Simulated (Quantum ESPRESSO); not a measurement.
# The band structure of puckered GeS, 1 layer

Puckered GeS, 1 layer, with a = 4.515 Å and b = 3.640 Å in the plane. The bands below were taken from a PBE calculation by Quantum ESPRESSO. Dots are the computed points. Zero is the top of the valence band.

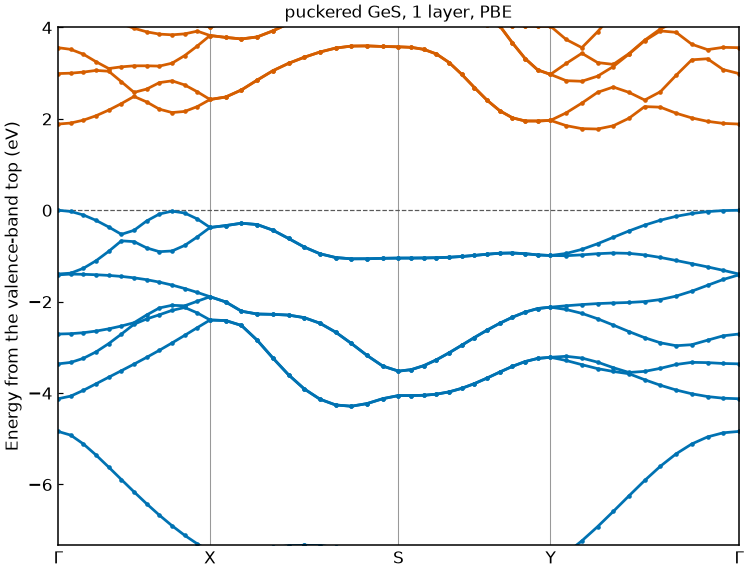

## Read from the plot

1. Where on the path does the valence band peak?
2. Where is the bottom of the conduction band?
3. Is the gap on this path direct, and how large is it?

## Answers

1. At Γ.
2. Between Y and Γ (about 25 % of the way from Y).
3. Indirect, 1.78 eV; the smallest vertical gap is 1.89 eV.

Gaps from PBE tend to fall short of measured ones, often by a third or more. Spin–orbit coupling isn't included.

Measured cost of this study's runs, whether or not they are used above (Quantum ESPRESSO's pw.x, PBE, GeS, 4 atoms, cutoff 40 Ry), all on 4 MPI ranks of Arm Neoverse V1, shared host:

| run | k-mesh | wall time |
| --- | --- | --- |
| SCF | 8×8×1 | 37 s |
| bands at fixed density | – | 41 s |

Each time is that of one step. Some steps read the files of earlier runs, which need not all be listed here.

[This study's Quantum ESPRESSO runs used version 7.5.]
